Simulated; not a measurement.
## Electronic structure of C3H6Cl2 in real space

The calculation's input:

```
crystal:
  periodic: [false, false, false]
  atoms:
    - {symbol: C, position_ang: [-0.794662, 0.259683, -1.003753]}
    - {symbol: C, position_ang: [0.050043, -0.641661, -0.125576]}
    - {symbol: C, position_ang: [0.750658, 0.046267, 1.024920]}
    - {symbol: Cl, position_ang: [-0.409110, 0.771835, 2.162164]}
    - {symbol: Cl, position_ang: [1.903945, 1.274215, 0.453161]}
    - {symbol: H, position_ang: [-0.188896, 1.041959, -1.463695]}
    - {symbol: H, position_ang: [-1.589485, 0.737519, -0.428964]}
    - {symbol: H, position_ang: [-1.257441, -0.323224, -1.801669]}
    - {symbol: H, position_ang: [0.829336, -1.131273, -0.718250]}
    - {symbol: H, position_ang: [-0.565178, -1.434242, 0.312144]}
    - {symbol: H, position_ang: [1.336090, -0.658079, 1.610219]}
basis:
  gaussian: {orbitals: def2-TZVPP}
hamiltonian: {xc: pbe0, dispersion: d4}
output: {orbitals: {seedname: orbitals}}
```

Run with:

```sh
dft run in.yaml --threads 4 --pin off --events-out ev --progress --plain --max-ram 10444MiB
```

Geometry: PBE0-D4/def2-TZVP.

Method: RKS PBE0-D4/def2-TZVPP.

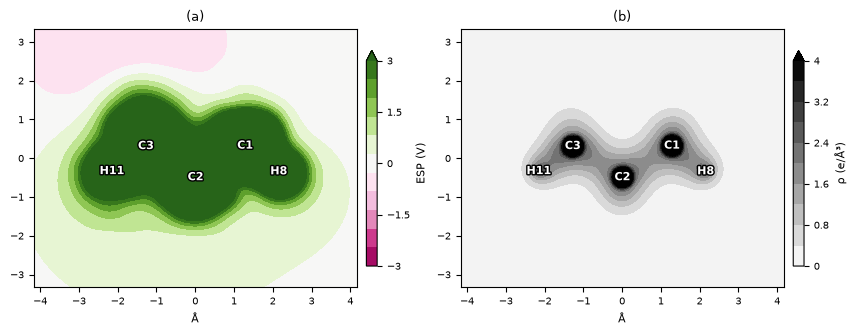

Figure 1. (a) molecular electrostatic potential; (b) total electron density on the plane of atoms C1, C2 and C3.

Q: Describe what can be read from this map.

A: The section cuts through C and H sites.
C–C (1.51 Å): ρ at the midpoint is about 1.7 e/Å³.
C–H (1.09 Å): the density is about 2.2 e/Å³ at the midpoint.
In this plane, outside the dense part of the molecule, the potential is most negative (−0.7 V) near Cl4, which lies off the plane.

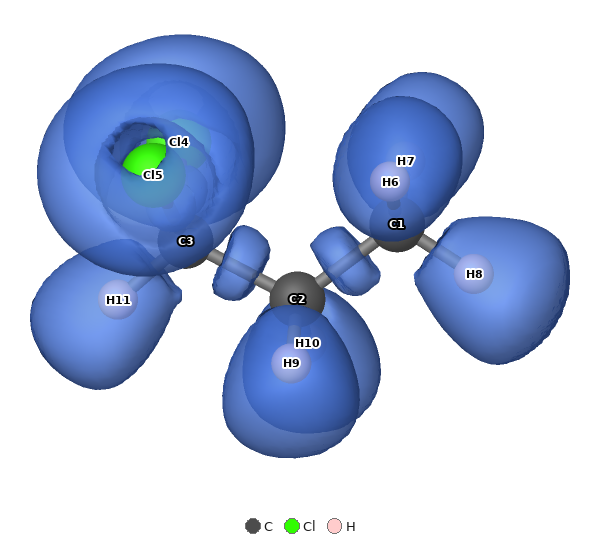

Figure 2. Isosurface of the electron localisation function at 0.8 (blue), seen across its widest extent. Only the valence region is drawn (cores and ρ < 0.01 e/Å³ removed).

Q: Describe the localisation domains.

A: The surface consists of two regions between bonded C–C atoms (shared pairs), two regions between bonded C–Cl atoms (shared pairs), six regions around hydrogen nuclei and two rings or bowls of non-bonding electrons around Cl. Profiles from the grid: C–C (1.51 Å): the ELF peaks at about 0.95 between the atoms (a covalent bond). C–Cl (1.78 Å): the ELF peaks at about 0.90 between the atoms (a shared electron pair).

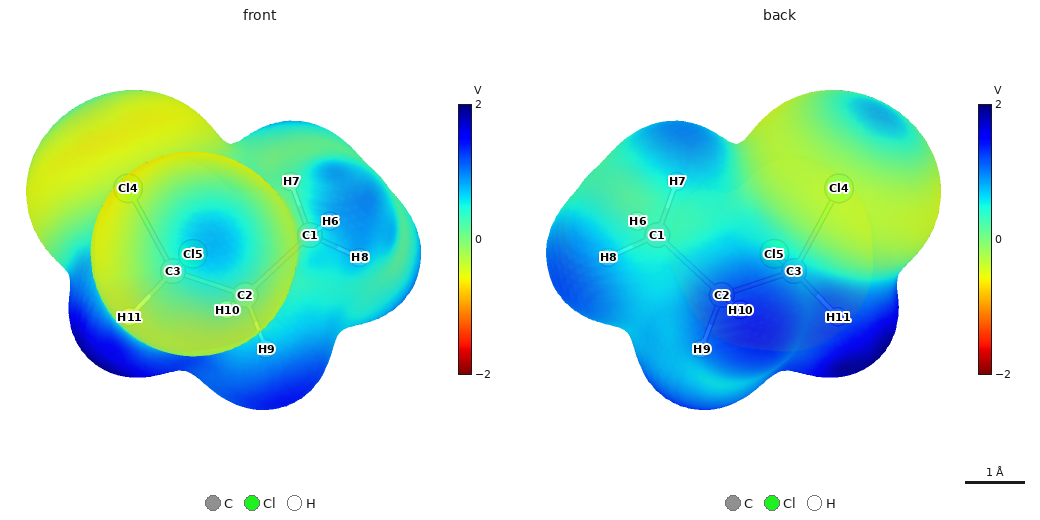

Figure 3. The molecular electrostatic potential painted on the density surface at 0.004 e/bohr³, seen from the front and from behind; red is negative and blue positive.

Q: Which sites attract a positive test charge, and which a negative one?

A: A positive charge is drawn to the negative regions and a negative charge to the positive ones. The most negative region (about −0.6 V) lies over Cl4 and Cl5, the most positive (about +1.9 V) over H11. Cl4 shows a σ-hole: about +0.8 V at the tip opposite its bond, against about −0.3 V on its flanks. Cl5 shows a σ-hole: about +0.8 V at the tip opposite its bond, against about −0.3 V on its flanks.

A run of the PBE0-D4/def2-TZVPP single point behind this (11 atoms in its input) took 3.3 s of wall time on 4 threads of Arm Neoverse V1. The host was shared with other jobs. The program was a development build.
